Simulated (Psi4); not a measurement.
# Molecular dynamics, with input and output: CCl2FNSi (part 1 of 2)

- system: CCl2FNSi
- method: r2SCAN/6-311G**, RKS (Psi4 1.11)

The geometry comes from this level: PBE0-D4/def2-TZVP (4 decimals).

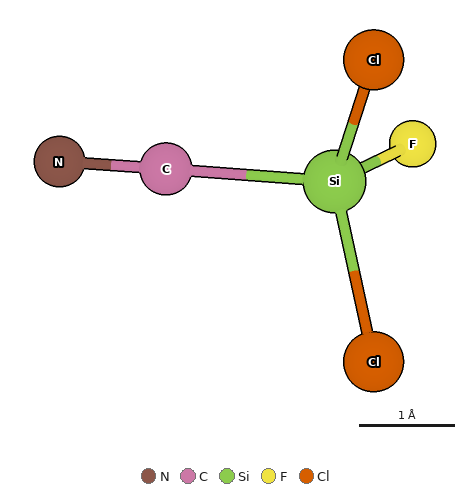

*The structure as given in the input (ball-and-stick view, seen at a tilt).*

Bond lengths as drawn: Cl–Si 2.01 Å, C–N 1.15 Å, C–Si 1.83 Å and F–Si 1.57 Å.

### The input (run_ase.py)
```python
import numpy as np
from ase.calculators.psi4 import Psi4
from ase.io import read
from ase import units
from ase.md.velocitydistribution import MaxwellBoltzmannDistribution, Stationary
from ase.md.verlet import VelocityVerlet

a = read('ccl2fnsi.sdf')
calc = Psi4(atoms=a, method='r2scan', basis='6-311G**', memory='1600MB', num_threads=1, charge=0, multiplicity=1, label='ccl2fnsi', reference='rks')
a.calc = calc

MaxwellBoltzmannDistribution(a, temperature_K=100.0, rng=np.random.default_rng(275))
Stationary(a)
dyn = VelocityVerlet(a, 0.5 * units.fs)
def show():
    ep, ek = a.get_potential_energy(), a.get_kinetic_energy()
    print(f'step {dyn.nsteps:3d}  Epot {ep:14.6f}  Ekin {ek:9.6f}  Etot {ep + ek:14.6f} eV  T {a.get_temperature():7.1f} K')
dyn.attach(show)
dyn.run(40)
```

### File ccl2fnsi.sdf
```

     RDKit          3D

  6  5  0  0  0  0  0  0  0  0999 V2000
    1.7526   -1.3610    1.1142 N   0  0  0  0  0  0  0  0  0  0  0  0
    0.9231   -0.7633    0.5859 C   0  0  0  0  0  0  0  0  0  0  0  0
   -0.3819    0.2103   -0.2494 Si  0  0  0  0  0  4  0  0  0  0  0  0
   -1.4715   -0.8019   -0.7588 F   0  0  0  0  0  0  0  0  0  0  0  0
    0.4229    1.1771   -1.8125 Cl  0  0  0  0  0  0  0  0  0  0  0  0
   -1.2031    1.4747    1.0743 Cl  0  0  0  0  0  0  0  0  0  0  0  0
  2  1  3  0
  3  2  1  0
  4  3  1  0
  5  3  1  0
  6  3  1  0
M  END
$$$$
```

Run on 1 thread of Intel Xeon (Granite Rapids), 64 GiB of memory available, shared host.

Command:
```bash
python run_ase.py
```

### What the program printed
```
gradient() will perform analytic gradient computation.

   => Loading Basis Set <=

    Name: 6-311G**
    Role: ORBITAL
    Keyword: BASIS

         ---------------------------------------------------------
                                   SCF
                              RKS Reference
                        1 Threads,   1525 MiB Core
         ---------------------------------------------------------

  ==> Geometry <==

    Molecular point group: c1
    Full point group: C1

    Geometry (in Angstrom), charge = 0, multiplicity = 1:

       Center              X                  Y                   Z               Mass
    ------------   -----------------  -----------------  -----------------  -----------------
         N            1.952743404877    -1.715217131642     1.306464855507    14.003074004430
         C            1.112404828244    -1.151722471150     0.735790549992    12.000000000000
         SI          -0.157032808279    -0.165570017270    -0.071206385826    27.976926534650
         F           -1.293053342447    -1.235698456097    -0.496133774721    18.998403162730
         CL           0.671783996315     0.776871381278    -1.645514041578    34.968852682000
         CL          -1.007340452922     1.109018909364     1.196367897186    34.968852682000

  Running in c1 symmetry.

  Rotational constants: A =      0.06054  B =      0.05807  C =      0.04245 [cm^-1]
  Rotational constants: A =   1814.94176  B =   1740.88540  C =   1272.69989 [MHz]
  Nuclear repulsion =  414.090546626708147

  Charge       = 0
  Multiplicity = 1
  Electrons    = 70
  Nalpha       = 35
  Nbeta        = 35

  ==> Algorithm <==

  SCF Algorithm Type is DF.
  DIIS enabled.
  MOM disabled.
  Fractional occupation disabled.
  Guess Type is SAD.
  Energy threshold   = 1.00e-08
  Density threshold  = 1.00e-08
  Integral threshold = 1.00e-12

  ==> Primary Basis <==

  Basis Set: 6-311G**
    Blend: 6-311G**
    Number of shells: 60
    Number of basis functions: 132
    Number of Cartesian functions: 138
    Spherical Harmonics?: true
    Max angular momentum: 2

  ==> DFT Potential <==

   => LibXC <=

    Version 7.1.2

   => Composite Functional: R2SCAN <=

    r2SCAN Meta-GGA XC Functional  (0.1021/acs.jpclett.0c02405)

    Deriv               =              1
    GGA                 =           TRUE
    Meta                =           TRUE

    Exchange Hybrid     =          FALSE
    MP2 Hybrid          =          FALSE

   => Exchange Functionals <=

    1.0000   XC_MGGA_X_R2SCAN

   => Correlation Functionals <=

    1.0000   XC_MGGA_C_R2SCAN

   => LibXC Density Thresholds  <==

    XC_MGGA_C_R2SCAN:  1.00E-15
    XC_MGGA_X_R2SCAN:  1.00E-11

   => Molecular Quadrature <=

    Radial Scheme          =       TREUTLER
    Pruning Scheme         =           NONE
    Nuclear Scheme         =       TREUTLER

    Blocking Scheme        =         OCTREE
    BS radius alpha        =              1
    Pruning alpha          =              1
    Radial Points          =             75
    Spherical Points       =            302
    Total Points           =         128811
    Total Blocks           =           1050
    Max Points             =            256
    Max Functions          =            113
    Weights Tolerance      =       1.00E-15

   => Loading Basis Set <=

    Name: (6-311G** AUX)
    Role: JKFIT
    Keyword: DF_BASIS_SCF

  ==> Integral Setup <==

  DFHelper Memory: AOs need 0.075 GiB; user supplied 0.388 GiB.
  SCF_SUBTYPE=INCORE selected. In-core MEM_DF algorithm will be used.
  Using in-core AOs.

  ==> MemDFJK: Density-Fitted J/K Matrices <==

    J tasked:                   Yes
    K tasked:                    No
    wK tasked:                   No
    Memory [MiB]:               397
    Algorithm:                 Core
    Schwarz Cutoff:           1E-12
    Mask sparsity (%):      12.4082
    Fitting Condition:        1E-10

   => Auxiliary Basis Set <=

  Basis Set: (6-311G** AUX)
    Blend: CC-PVTZ-JKFIT
    Number of shells: 186
    Number of basis functions: 600
    Number of Cartesian functions: 723
    Spherical Harmonics?: true
    Max angular momentum: 4

  Cached 100.0% of DFT collocation blocks in 0.729 [GiB].

  Minimum eigenvalue in the overlap matrix is 3.7885566162E-03.
  Reciprocal condition number of the overlap matrix is 8.3297375784E-04.
    Using symmetric orthogonalization.

  ==> Pre-Iterations <==

  SCF Guess: Superposition of Atomic Densities via on-the-fly atomic UHF (no occupation information).

   -------------------------
    Irrep   Nso     Nmo
   -------------------------
     A        132     132
   -------------------------
    Total     132     132
   -------------------------

  ==> Iterations <==

                           Total Energy        Delta E     RMS |[F,P]|

   @DF-RKS iter SAD: -1402.29016745972649   -1.40229e+03   0.00000e+00
   @DF-RKS iter   1: -1402.45854867280377   -1.68381e-01   5.24579e-03 DIIS/ADIIS
   @DF-RKS iter   2: -1402.25993328724667    1.98615e-01   7.11166e-03 DIIS/ADIIS
   @DF-RKS iter   3: -1402.52548226096405   -2.65549e-01   3.77355e-03 DIIS/ADIIS
   @DF-RKS iter   4: -1402.63361133255330   -1.08129e-01   9.71198e-04 DIIS/ADIIS
   @DF-RKS iter   5: -1402.63902212541780   -5.41079e-03   3.41935e-04 DIIS/ADIIS
   @DF-RKS iter   6: -1402.63978360810847   -7.61483e-04   7.81208e-05 DIIS
   @DF-RKS iter   7: -1402.63982711464428   -4.35065e-05   1.76385e-05 DIIS
   @DF-RKS iter   8: -1402.63982940930941   -2.29467e-06   4.47396e-06 DIIS
   @DF-RKS iter   9: -1402.63982955868914   -1.49380e-07   1.38781e-06 DIIS
   @DF-RKS iter  10: -1402.63982957665644   -1.79673e-08   2.23594e-07 DIIS
   @DF-RKS iter  11: -1402.63982957714006   -4.83624e-10   2.61237e-08 DIIS
   @DF-RKS iter  12: -1402.63982957714575   -5.68434e-12   9.18889e-09 DIIS
  Energy and wave function converged.

  ==> Post-Iterations <==

   Electrons on quadrature grid:
      Ntotal   =   70.0000044381 ; deviation = 4.438e-06

    Orbital Energies [Eh]
    ---------------------

    Doubly Occupied:

       1A   -101.263718     2A   -101.262504     3A    -65.974208
       4A    -24.519416     5A    -14.207821     6A    -10.093701
       7A     -9.422859     8A     -9.422284     9A     -7.167423
      10A     -7.166702    11A     -7.160592    12A     -7.160333
      13A     -7.159990    14A     -7.159771    15A     -5.350605
      16A     -3.693489    17A     -3.693108    18A     -3.691564
      19A     -1.191948    20A     -0.909376    21A     -0.865663
      22A     -0.839699    23A     -0.608166    24A     -0.509591
      25A     -0.475577    26A     -0.465102    27A     -0.424321
      28A     -0.414403    29A     -0.378900    30A     -0.374743
      31A     -0.369127    32A     -0.356579    33A     -0.350832
      34A     -0.346726    35A     -0.340254

    Virtual:

      36A     -0.091137    37A     -0.083302    38A     -0.036380
      39A      0.049990    40A      0.068957    41A      0.086586
      42A      0.114485    43A      0.123202    44A      0.132622
      45A      0.174344    46A      0.244471    47A      0.250019
      48A      0.294578    49A      0.302148    50A      0.331429
      51A      0.337591    52A      0.394051    53A      0.407286
      54A      0.448857    55A      0.504587    56A      0.522791
      57A      0.536070    58A      0.570024    59A      0.573727
      60A      0.671796    61A      0.685302    62A      0.727167
      63A      0.735767    64A      0.744602    65A      0.785660
      66A      0.790943    67A      0.799221    68A      0.811425
      69A      0.823768    70A      0.844004    71A      0.881414
      72A      0.901027    73A      0.950179    74A      1.028121
      75A      1.094691    76A      1.102978    77A      1.107260
      78A      1.124160    79A      1.172380    80A      1.214743
      81A      1.240241    82A      1.245883    83A      1.281800
      84A      1.321641    85A      1.357779    86A      1.455542
      87A      1.481203    88A      1.725730    89A      2.043071
      90A      2.043783    91A      2.131360    92A      2.141606
      93A      2.171059    94A      2.181150    95A      2.304646
      96A      2.350635    97A      2.387377    98A      2.540220
      99A      2.545699   100A      2.823099   101A      2.825514
     102A      2.957290   103A      3.114570   104A      3.739683
     105A      3.744560   106A      3.788125   107A      3.798133
     108A      3.870682   109A      3.874452   110A      4.095511
     111A      4.420213   112A      5.472915   113A      6.132649
     114A      6.139838   115A      6.195610   116A      9.564792
     117A      9.638406   118A     11.199937   119A     11.228406
     120A     11.313338   121A     23.950615   122A     25.708480
     123A     25.712256   124A     25.773300   125A     25.811746
     126A     26.165332   127A     26.232902   128A     35.772705
     129A     66.796356   130A    141.050978   131A    215.816476
     132A    215.904689

    Final Occupation by Irrep:
              A
    DOCC [    35 ]
    NA   [    35 ]
    NB   [    35 ]

  @DF-RKS Final Energy: -1402.63982957714575

   => Energetics <=

    Nuclear Repulsion Energy =            414.0905466267081465
    One-Electron Energy =               -2760.0922614875216823
    Two-Electron Energy =                1043.4881269073555359
    DFT Exchange-Correlation Energy =    -100.1262416236877471
    Empirical Dispersion Energy =           0.0000000000000000
    VV10 Nonlocal Energy =                  0.0000000000000000
    Total Energy =                      -1402.6398295771457470

Computation Completed

Properties will be evaluated at   0.000000,   0.000000,   0.000000 [a0]

Properties computed using the SCF density matrix

 Multipole Moments:

 ------------------------------------------------------------------------------------
     Multipole            Electronic (a.u.)      Nuclear  (a.u.)        Total (a.u.)
 ------------------------------------------------------------------------------------

 L = 1.  Multiply by 2.5417464519 to convert [e a0] to [Debye]
 Dipole X            :         -1.8534703            1.5178916           -0.3355787
 Dipole Y            :          1.1678636           -0.5593328            0.6085308
 Dipole Z            :         -1.1612365            0.8738461           -0.2873903
 Magnitude           :                                                    0.7520080

 ------------------------------------------------------------------------------------

	total time  =          7 seconds =       0.12 minutes

         ------------------------------------------------------------
                                   SCF GRAD
         ------------------------------------------------------------

  ==> Geometry <==

    Molecular point group: c1
    Full point group: C1

    Geometry (in Angstrom), charge = 0, multiplicity = 1:

       Center              X                  Y                   Z               Mass
    ------------   -----------------  -----------------  -----------------  -----------------
         N            1.952743404877    -1.715217131642     1.306464855507    14.003074004430
         C            1.112404828244    -1.151722471150     0.735790549992    12.000000000000
         SI          -0.157032808279    -0.165570017270    -0.071206385826    27.976926534650
         F           -1.293053342447    -1.235698456097    -0.496133774721    18.998403162730
         CL           0.671783996315     0.776871381278    -1.645514041578    34.968852682000
         CL          -1.007340452922     1.109018909364     1.196367897186    34.968852682000

  Nuclear repulsion =  414.090546626708147

  ==> Basis Set <==

  Basis Set: 6-311G**
    Blend: 6-311G**
    Number of shells: 60
    Number of basis functions: 132
    Number of Cartesian functions: 138
    Spherical Harmonics?: true
    Max angular momentum: 2

  ==> DFJKGrad: Density-Fitted SCF Gradients <==

    Gradient:                    1
    J tasked:                  Yes
    K tasked:                   No
    wK tasked:                  No
    Integrals threads:           1
    Memory [MiB]:             1144
    Schwarz Cutoff:          1E-12
    Fitting Condition:       1E-10

   => Auxiliary Basis Set <=

  Basis Set: (6-311G** AUX)
    Blend: CC-PVTZ-JKFIT
    Number of shells: 186
    Number of basis functions: 600
    Number of Cartesian functions: 723
    Spherical Harmonics?: true
    Max angular momentum: 4

  ==> DFT Potential <==

   => LibXC <=

    Version 7.1.2

   => Composite Functional: R2SCAN <=

    r2SCAN Meta-GGA XC Functional  (0.1021/acs.jpclett.0c02405)

    Deriv               =              1
    GGA                 =           TRUE
    Meta                =           TRUE

    Exchange Hybrid     =          FALSE
    MP2 Hybrid          =          FALSE

   => Exchange Functionals <=

    1.0000   XC_MGGA_X_R2SCAN

   => Correlation Functionals <=

    1.0000   XC_MGGA_C_R2SCAN

   => LibXC Density Thresholds  <==

    XC_MGGA_C_R2SCAN:  1.00E-15
    XC_MGGA_X_R2SCAN:  1.00E-11

   => Molecular Quadrature <=

    Radial Scheme          =       TREUTLER
    Pruning Scheme         =           NONE
    Nuclear Scheme         =       TREUTLER

    Blocking Scheme        =         OCTREE
    BS radius alpha        =              1
    Pruning alpha          =              1
    Radial Points          =             75
    Spherical Points       =            302
    Total Points           =         128811
    Total Blocks           =           1050
    Max Points             =            256
    Max Functions          =            113
    Weights Tolerance      =       1.00E-15

  -Total Gradient:
     Atom            X                  Y                   Z
    ------   -----------------  -----------------  -----------------
       1        0.003445601776    -0.001088688589     0.003094467042
       2       -0.014514772323     0.005832766861    -0.011357784739
       3        0.015249072522     0.015368562751     0.011101640582
       4       -0.010146558776    -0.011329407544     0.002194199489
       5        0.001988181820     0.000501807372     0.002307890946
       6        0.003406972589    -0.008760309109    -0.008036927685

	total time  =          1 seconds =       0.02 minutes
```

### Standard output
```
step   0  Epot  -38167.810500  Ekin  0.093870  Etot  -38167.716630 eV  T   121.0 K
step   1  Epot  -38167.808032  Ekin  0.091275  Etot  -38167.716757 eV  T   117.7 K
step   2  Epot  -38167.805881  Ekin  0.088991  Etot  -38167.716889 eV  T   114.7 K
step   3  Epot  -38167.804080  Ekin  0.087053  Etot  -38167.717027 eV  T   112.2 K
step   4  Epot  -38167.802581  Ekin  0.085412  Etot  -38167.717169 eV  T   110.1 K
step   5  Epot  -38167.801269  Ekin  0.083958  Etot  -38167.717311 eV  T   108.3 K
step   6  Epot  -38167.799997  Ekin  0.082548  Etot  -38167.717450 eV  T   106.4 K
step   7  Epot  -38167.798624  Ekin  0.081042  Etot  -38167.717582 eV  T   104.5 K
step   8  Epot  -38167.797045  Ekin  0.079341  Etot  -38167.717705 eV  T   102.3 K
step   9  Epot  -38167.795225  Ekin  0.077409  Etot  -38167.717817 eV  T    99.8 K
step  10  Epot  -38167.793200  Ekin  0.075284  Etot  -38167.717916 eV  T    97.1 K
step  11  Epot  -38167.791078  Ekin  0.073073  Etot  -38167.718004 eV  T    94.2 K
step  12  Epot  -38167.789016  Ekin  0.070934  Etot  -38167.718081 eV  T    91.5 K
step  13  Epot  -38167.787194  Ekin  0.069045  Etot  -38167.718150 eV  T    89.0 K
step  14  Epot  -38167.785784  Ekin  0.067573  Etot  -38167.718211 eV  T    87.1 K
step  15  Epot  -38167.784911  Ekin  0.066645  Etot  -38167.718266 eV  T    85.9 K
step  16  Epot  -38167.784636  Ekin  0.066319  Etot  -38167.718317 eV  T    85.5 K
step  17  Epot  -38167.784939  Ekin  0.066574  Etot  -38167.718365 eV  T    85.8 K
step  18  Epot  -38167.785715  Ekin  0.067308  Etot  -38167.718408 eV  T    86.8 K
step  19  Epot  -38167.786793  Ekin  0.068348  Etot  -38167.718445 eV  T    88.1 K
step  20  Epot  -38167.787954  Ekin  0.069478  Etot  -38167.718476 eV  T    89.6 K
step  21  Epot  -38167.788967  Ekin  0.070469  Etot  -38167.718498 eV  T    90.9 K
step  22  Epot  -38167.789624  Ekin  0.071114  Etot  -38167.718510 eV  T    91.7 K
step  23  Epot  -38167.789774  Ekin  0.071264  Etot  -38167.718511 eV  T    91.9 K
step  24  Epot  -38167.789350  Ekin  0.070851  Etot  -38167.718499 eV  T    91.4 K
step  25  Epot  -38167.788378  Ekin  0.069901  Etot  -38167.718477 eV  T    90.1 K
step  26  Epot  -38167.786974  Ekin  0.068529  Etot  -38167.718446 eV  T    88.4 K
step  27  Epot  -38167.785322  Ekin  0.066913  Etot  -38167.718408 eV  T    86.3 K
step  28  Epot  -38167.783634  Ekin  0.065265  Etot  -38167.718369 eV  T    84.2 K
step  29  Epot  -38167.782114  Ekin  0.063784  Etot  -38167.718330 eV  T    82.2 K
step  30  Epot  -38167.780912  Ekin  0.062618  Etot  -38167.718294 eV  T    80.7 K
step  31  Epot  -38167.780098  Ekin  0.061838  Etot  -38167.718260 eV  T    79.7 K
step  32  Epot  -38167.779648  Ekin  0.061422  Etot  -38167.718226 eV  T    79.2 K
step  33  Epot  -38167.779458  Ekin  0.061268  Etot  -38167.718190 eV  T    79.0 K
step  34  Epot  -38167.779364  Ekin  0.061217  Etot  -38167.718148 eV  T    78.9 K
step  35  Epot  -38167.779186  Ekin  0.061090  Etot  -38167.718097 eV  T    78.8 K
step  36  Epot  -38167.778766  Ekin  0.060731  Etot  -38167.718035 eV  T    78.3 K
step  37  Epot  -38167.778003  Ekin  0.060041  Etot  -38167.717962 eV  T    77.4 K
step  38  Epot  -38167.776875  Ekin  0.058998  Etot  -38167.717877 eV  T    76.1 K
step  39  Epot  -38167.775447  Ekin  0.057667  Etot  -38167.717780 eV  T    74.4 K
step  40  Epot  -38167.773856  Ekin  0.056185  Etot  -38167.717671 eV  T    72.4 K
```

### Trajectory as extended XYZ (Å, eV, eV/Å), 41 frames, from step=0 to step=40
```
6
Properties=species:S:1:pos:R:3:forces:R:3 step=0 energy=-38167.81081
N     1.7526   -1.3610    1.1142    0.7698  -0.5501   0.4902
C     0.9231   -0.7633    0.5859   -0.7703   0.5421  -0.4899
Si   -0.3819    0.2103   -0.2494    0.6274   0.1883   0.3321
F    -1.4715   -0.8019   -0.7588   -0.5574  -0.4803  -0.2643
Cl    0.4229    1.1771   -1.8125    0.0778   0.1160  -0.1970
Cl   -1.2031    1.4747    1.0743   -0.1174   0.1532   0.1494
6
Properties=species:S:1:pos:R:3:forces:R:3 step=1 energy=-38167.80834
N     1.7516   -1.3596    1.1143    0.8059  -0.5769   0.5123
C     0.9222   -0.7635    0.5849   -0.7939   0.5656  -0.5006
Si   -0.3827    0.2102   -0.2492    0.6985   0.2282   0.3279
F    -1.4707   -0.8018   -0.7555   -0.6197  -0.5336  -0.3001
Cl    0.4238    1.1767   -1.8124    0.0698   0.1095  -0.1914
Cl   -1.2032    1.4746    1.0725   -0.1299   0.1769   0.1735
6
Properties=species:S:1:pos:R:3:forces:R:3 step=2 energy=-38167.80619
N     1.7507   -1.3584    1.1145    0.8045  -0.5767   0.5105
C     0.9212   -0.7636    0.5839   -0.7759   0.5592  -0.4848
Si   -0.3834    0.2102   -0.2489    0.7614   0.2671   0.3191
F    -1.4700   -0.8018   -0.7523   -0.6780  -0.5831  -0.3339
Cl    0.4248    1.1762   -1.8124    0.0617   0.1032  -0.1857
Cl   -1.2033    1.4746    1.0708   -0.1424   0.2008   0.1975
6
Properties=species:S:1:pos:R:3:forces:R:3 step=3 energy=-38167.80439
N     1.7500   -1.3572    1.1148    0.7661  -0.5501   0.4851
C     0.9200   -0.7636    0.5827   -0.7167   0.5233  -0.4427
Si   -0.3840    0.2102   -0.2486    0.8155   0.3043   0.3055
F    -1.4693   -0.8018   -0.7491   -0.7316  -0.6283  -0.3654
Cl    0.4258    1.1758   -1.8123    0.0537   0.0969  -0.1800
Cl   -1.2034    1.4746    1.0690   -0.1548   0.2246   0.2214
```

Timing: the Psi4 run behind this (6 atoms in its input) took 5.8 min of wall time on one thread of Intel Xeon 6975P-C (Granite Rapids). The machine was shared with other jobs.
